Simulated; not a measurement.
**C₃H₅GaO (SMILES OC#C[CH2][GaH2]): density, localisation and related maps**

The calculation's input:

```
crystal:
  periodic: [false, false, false]
  atoms:
    - {symbol: O, position_ang: [-0.705000, -0.805696, 2.980904]}
    - {symbol: C, position_ang: [-0.413572, -0.702870, 1.709050]}
    - {symbol: C, position_ang: [-0.149580, -0.709543, 0.536876]}
    - {symbol: C, position_ang: [0.170267, -0.642915, -0.868891]}
    - {symbol: Ga, position_ang: [0.394586, 1.216115, -1.533973]}
    - {symbol: H, position_ang: [-0.757515, 0.071381, 3.377051]}
    - {symbol: H, position_ang: [-0.606882, -1.109507, -1.486024]}
    - {symbol: H, position_ang: [1.098362, -1.178473, -1.101510]}
    - {symbol: H, position_ang: [0.209697, 2.434706, -0.562880]}
    - {symbol: H, position_ang: [0.759616, 1.426783, -3.050593]}
basis:
  gaussian: {orbitals: def2-TZVPP}
hamiltonian: {xc: pbe0, dispersion: d4}
output: {orbitals: {seedname: orbitals}}
```

Command:

```sh
dft run in.yaml --threads 4 --pin off --events-out ev --progress --plain --max-ram 10444MiB
```

Geometry: PBE0-D4/def2-TZVP.

The calculation used RKS PBE0-D4/def2-TZVPP.

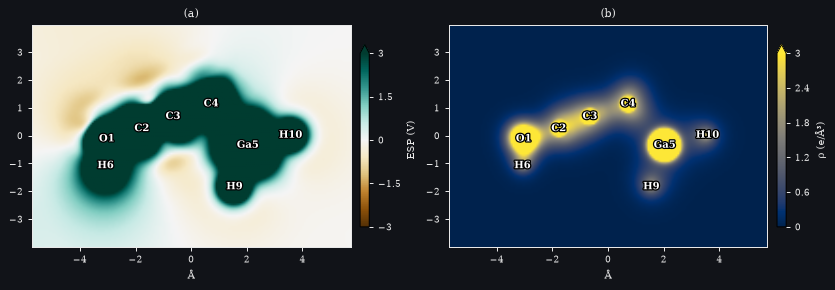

Figure 1. (a) molecular electrostatic potential; (b) electron density on the plane of atoms C4, Ga5 and H9.

Describe what can be read from this map.

- The plane passes through O, C, Ga and H nuclei.
- C–C (1.20 Å): the density is about 2.7 e/Å³ at the midpoint.
- C–O (1.31 Å): ρ at the midpoint is about 2.6 e/Å³.
- C–Ga (1.99 Å): ρ is about 0.76 e/Å³ halfway.
- O–H (0.96 Å): ρ is about 3.9 e/Å³ halfway.
- Ga–H (1.57 Å): ρ is about 0.98 e/Å³ halfway.
- In this plane, outside the dense part of the molecule, the potential is most negative (−1.3 V) near C3.

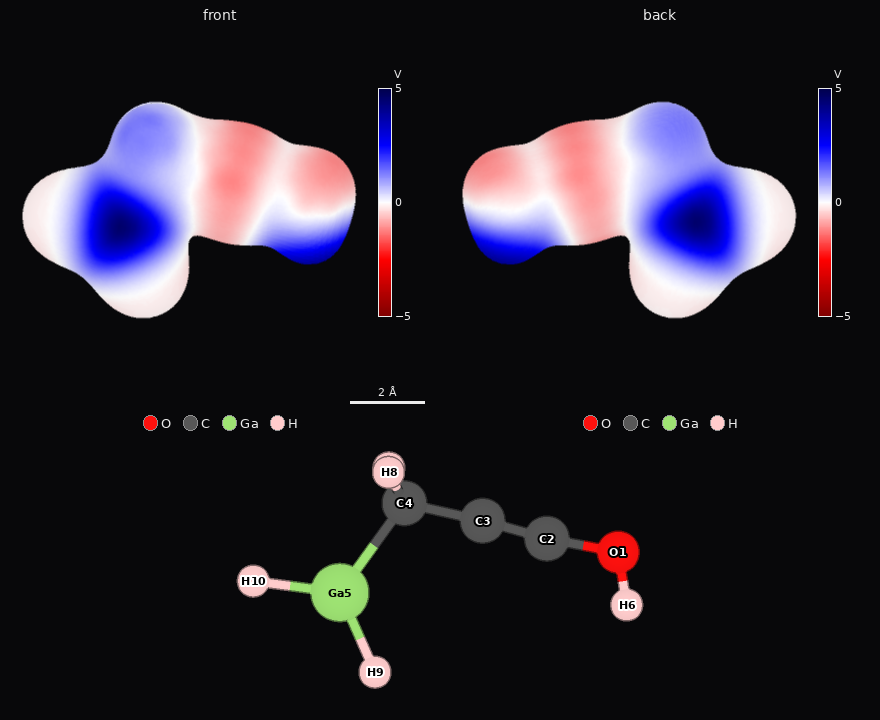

Figure 2. The electrostatic potential painted on the density surface at 0.004 e/bohr³, seen from the front and from behind; the colour scale runs from red (negative) to blue (positive). The bare structure is drawn below in the same view.

Which sites attract a positive test charge, and which a negative one?

A positive charge is drawn to the negative regions and a negative charge to the positive ones. The most negative region (about −1.2 V, or −28 kcal/mol for a unit charge) lies over O1, C2 and C3, the most positive (about +4.4 V, or +101 kcal/mol for a unit charge) over Ga5.

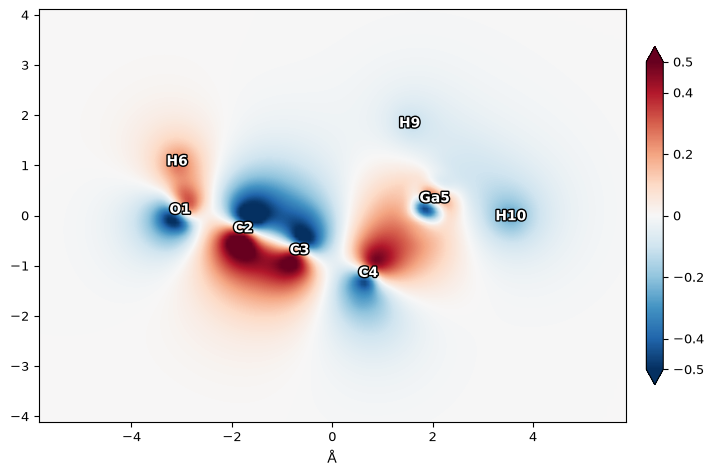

Figure 3. One frontier orbital on the plane of atoms C4, Ga5 and H10 (values in Å⁻³ᐟ²; the overall sign is arbitrary).

Which orbital is it: HOMO or LUMO?

The HOMO, at −6.63 eV. By Hirshfeld shares it lies mainly on C2 (about 30 %), C3 (about 25 %), C4 (about 15 %), Ga5 (about 10 %) and O1 (about 10 %).

The PBE0-D4/def2-TZVPP single point behind this (10 atoms in its input) took 1.2 s on 4 threads of AMD EPYC 9R45. The host was shared with other jobs. The program was a development build.
